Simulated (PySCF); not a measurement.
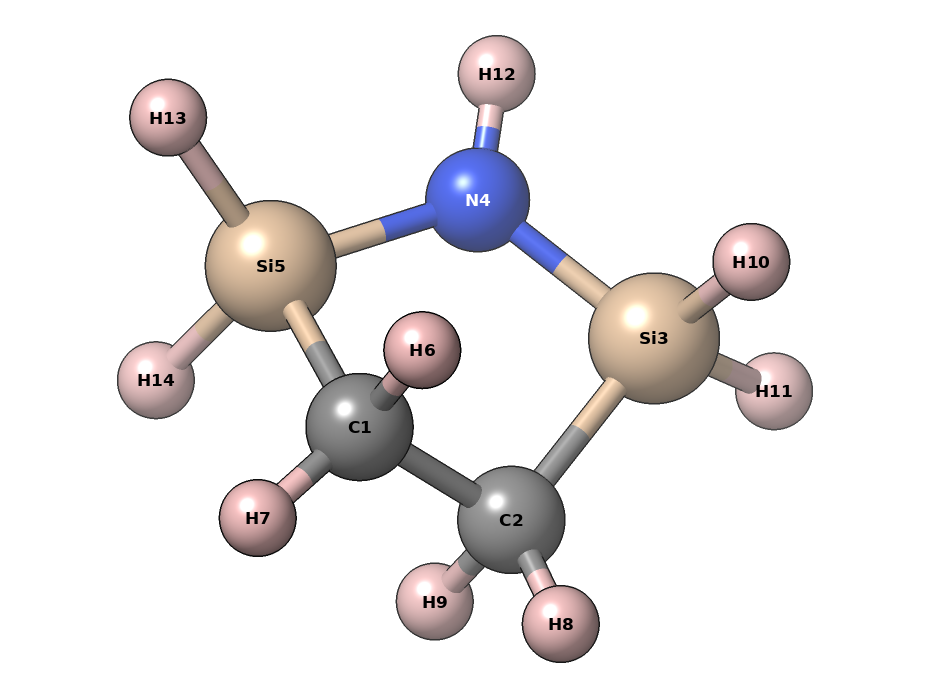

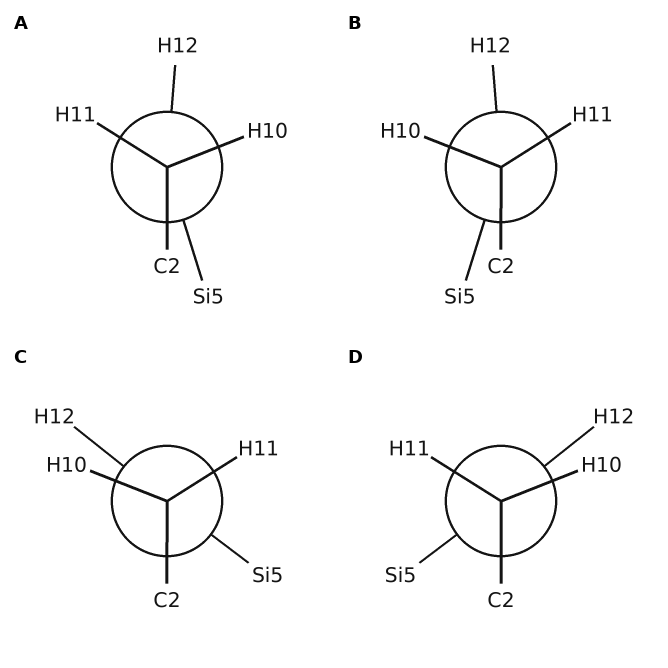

Distant atoms are faded towards the background colour. Bonds that would overlap in a projection are set slightly apart. Geometry: a distorted geometry made from a computed GFN2-xTB structure, not a minimum.

> Which Newman projection shows the view along Si3–N4, with Si3 in front?

B. The torsion angle C2–Si3–N4–Si5 is 7°, synperiplanar (eclipsed).

Timing: the PBE0/pcSseg-1 NMR shielding run behind this (14 atoms in its input) took 14 s of wall time on one thread (processor not recorded).
